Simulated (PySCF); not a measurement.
Geometry relaxation of Ga$_{2}$GeAsH$_{5}$O$_{2}$

Ga$_{2}$GeAsH$_{5}$O$_{2}$, computed with PBE0-D3(BJ)/def2-SVP geometry optimisation, gas phase (PySCF 2.14.0).

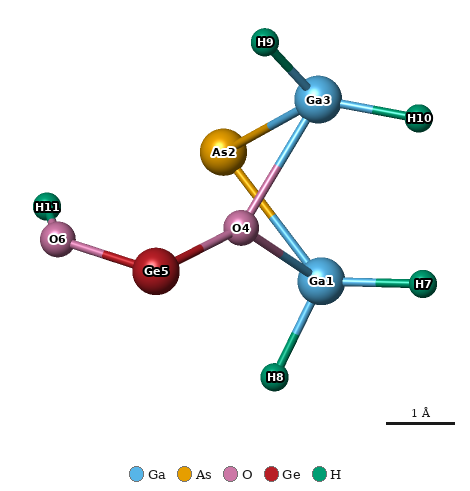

Fig. 1: The starting structure (ball-and-stick view, seen at a tilt; atoms are numbered from 1 in the order of the input). Sticks mark near contacts.

Input:
```
{"job": {"xc": "PBE0", "basis": "def2-SVP", "d3": "d3bj", "grid": 2, "kind": "geom", "shake": 0.01}, "charge": 0, "multiplicity": 1}
Ga     0.144492    -1.269770    -1.489759
As     0.582968    -1.484677     0.887638
Ga    -1.645608    -0.461822     0.914713
O      0.055360     0.482171    -0.167898
Ge     0.866909     2.131880    -0.070807
O      2.151975     1.788175     1.043402
H     -1.233513    -1.352039    -2.260106
H      1.383351    -0.825849    -2.384619
H     -1.847803     0.630837     2.074022
H     -2.829772    -0.649395    -0.061187
H      2.404328     0.981988     1.524901
```

The first line tells a small driver script what to run in PySCF; the rest is the geometry in Å.

Run on 1 CPU thread, shared host.

Launched with:
```bash
OMP_NUM_THREADS=1 python <driver script> task.json out
```

What the program printed:
```
step   0  E = -8313.74718931  max force = 0.032522
step   1  E = -8313.75960079  max force = 0.015438
step   2  E = -8313.76148168  max force = 0.017571
step   3  E = -8313.76430919  max force = 0.005012
step   4  E = -8313.76493280  max force = 0.002005
step   5  E = -8313.76506737  max force = 0.000952
step   6  E = -8313.76510247  max force = 0.000877
step   7  E = -8313.76511491  max force = 0.000415
optimisation converged
```

Trajectory as extended XYZ (Å, eV, eV/Å), 8 frames, from step=0 to step=7:
```
11
Properties=species:S:1:pos:R:3:forces:R:3 step=0 energy=-226228.58404
Ga    0.1445   -1.2698   -1.4898    0.2253   0.8044  -0.7468
As    0.5830   -1.4847    0.8876   -0.4391   1.1136  -0.5412
Ga   -1.6456   -0.4618    0.9147    0.2408   1.0606   0.5111
O     0.0554    0.4822   -0.1679   -0.1416  -1.6724   0.5886
Ge    0.8669    2.1319   -0.0708   -0.4322  -0.2301  -0.2775
O     2.1520    1.7882    1.0434    0.7524  -0.0419   0.6243
H    -1.2335   -1.3520   -2.2601    0.0330  -0.2231   0.3202
H     1.3834   -0.8258   -2.3846    0.0685  -0.2374   0.1937
H    -1.8478    0.6308    2.0740    0.1531  -0.3347  -0.0797
H    -2.8298   -0.6494   -0.0612   -0.1076  -0.3257  -0.2715
H     2.4043    0.9820    1.5249   -0.3527   0.0867  -0.3212
11
Properties=species:S:1:pos:R:3:forces:R:3 step=1 energy=-226228.92177
Ga    0.2161   -1.2551   -1.5573    0.0408   0.4331  -0.4527
As    0.5792   -1.3267    0.8378   -0.2211   0.4402  -0.2324
Ga   -1.6718   -0.4039    0.9890    0.0702   0.5391   0.1792
O     0.0259    0.4310   -0.1684   -0.1174  -0.7939   0.2778
Ge    0.8287    2.0918   -0.0768   -0.0130  -0.0471  -0.0100
O     2.1237    1.7303    1.0483    0.2671   0.2192   0.1553
H    -1.1460   -1.4255   -2.3264   -0.0335  -0.1324   0.2494
H     1.4707   -0.7994   -2.4122    0.0651  -0.1223   0.1890
H    -1.8118    0.6909    2.1353    0.1364  -0.1728  -0.0397
H    -2.8939   -0.6496    0.0535    0.0419  -0.2218  -0.1644
H     2.3120    0.8877    1.4875   -0.2366  -0.1414  -0.1516
11
Properties=species:S:1:pos:R:3:forces:R:3 step=2 energy=-226228.97296
Ga    0.2374   -1.2157   -1.5741    0.0397   0.0172  -0.3939
As    0.6011   -1.1741    0.8118    0.2521  -0.9035   0.4375
Ga   -1.6654   -0.3635    0.9867   -0.2371   0.1724   0.1868
O     0.0202    0.4165   -0.1653   -0.3708   0.4612  -0.3764
Ge    0.8274    2.0763   -0.0627    0.0827   0.3592  -0.0504
O     2.1029    1.6680    1.0690    0.1974   0.3385   0.0466
H    -1.1491   -1.4807   -2.2559   -0.0256  -0.0411   0.1373
H     1.4882   -0.7694   -2.4276    0.0319  -0.0233   0.1281
H    -1.7804    0.7173    2.1315    0.0636  -0.0084  -0.0127
H    -2.8738   -0.6891    0.0462    0.1252  -0.1049  -0.0658
H     2.2241    0.7859    1.4508   -0.1593  -0.2671  -0.0370
11
Properties=species:S:1:pos:R:3:forces:R:3 step=3 energy=-226229.04990
Ga    0.2499   -1.1923   -1.5864   -0.0217   0.0868  -0.1015
As    0.5827   -1.2463    0.8176    0.1242  -0.0785   0.0365
Ga   -1.6561   -0.3413    0.9913   -0.1200   0.1157  -0.0245
O     0.0147    0.4399   -0.1748   -0.1839  -0.1219  -0.0827
Ge    0.8275    2.1111   -0.0665   -0.0210  -0.0157  -0.0051
O     2.0892    1.6679    1.0683    0.1898   0.2577   0.0574
H    -1.1470   -1.4844   -2.2243   -0.0317  -0.0154   0.0298
H     1.5247   -0.7710   -2.4057    0.0279  -0.0085   0.0673
H    -1.7430    0.7177    2.1487    0.0245   0.0377   0.0429
H    -2.8561   -0.6857    0.0434    0.1146  -0.0563  -0.0138
H     2.1461    0.7562    1.3988   -0.1028  -0.2016  -0.0063
11
Properties=species:S:1:pos:R:3:forces:R:3 step=4 energy=-226229.06687
Ga    0.2520   -1.1713   -1.5980   -0.0579   0.0277   0.0340
As    0.5943   -1.2482    0.8124    0.0387   0.0072  -0.0018
Ga   -1.6442   -0.3185    0.9969   -0.0035   0.0646  -0.0037
O     0.0018    0.4437   -0.1843   -0.0878  -0.0947  -0.0665
Ge    0.8304    2.1150   -0.0646   -0.0042  -0.0269   0.0116
O     2.0816    1.6462    1.0766    0.0474   0.1031   0.0076
H    -1.1519   -1.4902   -2.2061   -0.0021   0.0086  -0.0077
H     1.5410   -0.7619   -2.3932    0.0232   0.0189   0.0150
H    -1.7162    0.7464    2.1519    0.0041   0.0102   0.0048
H    -2.8243   -0.7052    0.0470    0.0454  -0.0276  -0.0135
H     2.0682    0.7155    1.3718   -0.0033  -0.0912   0.0201
11
Properties=species:S:1:pos:R:3:forces:R:3 step=5 energy=-226229.07053
Ga    0.2470   -1.1621   -1.5963   -0.0354   0.0114   0.0466
As    0.5975   -1.2471    0.8164   -0.0004   0.0076  -0.0190
Ga   -1.6423   -0.3099    0.9997    0.0235   0.0423   0.0140
O    -0.0115    0.4404   -0.1872   -0.0134  -0.0489  -0.0264
Ge    0.8268    2.1097   -0.0583    0.0243   0.0076   0.0233
O     2.0854    1.6349    1.0760   -0.0424  -0.0288  -0.0315
H    -1.1547   -1.4826   -2.2076    0.0064   0.0039  -0.0087
H     1.5453   -0.7477   -2.3748    0.0081   0.0147   0.0023
H    -1.7172    0.7660    2.1448   -0.0012  -0.0054  -0.0057
H    -2.8064   -0.7251    0.0458    0.0062  -0.0179  -0.0132
H     2.0630    0.6949    1.3517    0.0243   0.0137   0.0185
11
Properties=species:S:1:pos:R:3:forces:R:3 step=6 energy=-226229.07148
Ga    0.2422   -1.1583   -1.5936   -0.0129   0.0111   0.0195
As    0.5992   -1.2460    0.8177   -0.0095  -0.0048  -0.0084
Ga   -1.6398   -0.3053    1.0015    0.0106   0.0208   0.0082
O    -0.0168    0.4382   -0.1891    0.0014  -0.0240  -0.0071
Ge    0.8269    2.1057   -0.0578    0.0315   0.0167   0.0179
O     2.0875    1.6251    1.0716   -0.0451  -0.0331  -0.0227
H    -1.1566   -1.4769   -2.2117    0.0043  -0.0038  -0.0041
H     1.5432   -0.7370   -2.3655    0.0004   0.0057   0.0005
H    -1.7193    0.7769    2.1397   -0.0002  -0.0055  -0.0022
H    -2.7977   -0.7364    0.0468   -0.0015  -0.0088  -0.0058
H     2.0640    0.6856    1.3508    0.0211   0.0256   0.0042
11
Properties=species:S:1:pos:R:3:forces:R:3 step=7 energy=-226229.07182
Ga    0.2389   -1.1550   -1.5910   -0.0019   0.0062  -0.0006
As    0.5955   -1.2477    0.8194    0.0026  -0.0078   0.0007
Ga   -1.6414   -0.3025    1.0021   -0.0052   0.0051  -0.0004
O    -0.0197    0.4370   -0.1882    0.0037  -0.0007   0.0059
Ge    0.8275    2.1038   -0.0551    0.0126   0.0111   0.0028
O     2.0909    1.6192    1.0674   -0.0148  -0.0214  -0.0089
H    -1.1566   -1.4743   -2.2156    0.0014  -0.0049  -0.0020
H     1.5418   -0.7282   -2.3577   -0.0018   0.0004   0.0000
H    -1.7246    0.7813    2.1378    0.0011  -0.0026   0.0008
H    -2.7955   -0.7415    0.0457   -0.0013   0.0000   0.0002
H     2.0759    0.6795    1.3454    0.0036   0.0146   0.0015
```

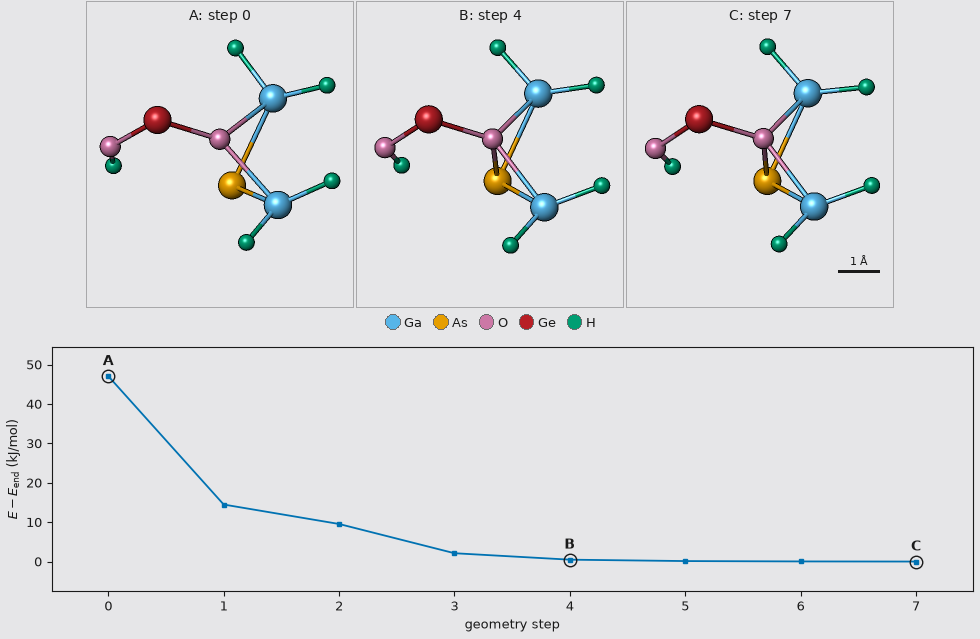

Fig. 2: Frames of the relaxation (ball-and-stick view, seen at a tilt) above the curves, on which the letters mark them (steps are counted from 0).

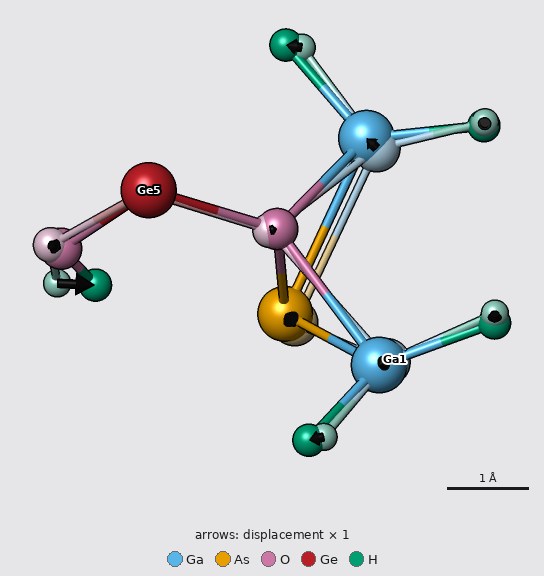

Fig. 3: Start (faint) and end (solid) with the displacements as black arrows, at true length (ball-and-stick view, seen at a tilt). The two geometries are laid on each other by the best rigid fit. After 7 geometry steps the energy has fallen by 47.1 kJ/mol. The largest force component goes from 1.7 to 0.021 eV/Å. H11 moves most after the best rigid fit: 0.48 Å. By element the largest moves are H 0.48 Å, As 0.25 Å, Ga 0.18 Å, O 0.18 Å, Ge 0.05 Å. Distances before and after: As2–O4 2.294 → 2.057 Å, Ga3–O4 2.226 → 2.143 Å, Ga1–O4 2.196 → 2.137 Å, Ga3–H9 1.606 → 1.572 Å. Among the angles that change: Ge5–O6–H11 132.4° → 115.7°, Ga1–O4–Ga3 89.2° → 101.5°, H7–Ga1–H8 114.8° → 127.0°. (Atoms are counted from 1 in the order of the input.)

Results in brief:

| quantity | value |
| --- | --- |
| outcome | converged |
| total energy | −8313.765115 hartree |
| dipole moment | 0.13 D |
| point group | C1 |
| wall time | 4.3 min |
| peak memory | 1.1 GiB |

Hardware: one thread of Arm Neoverse V1. The machine was shared with other jobs.
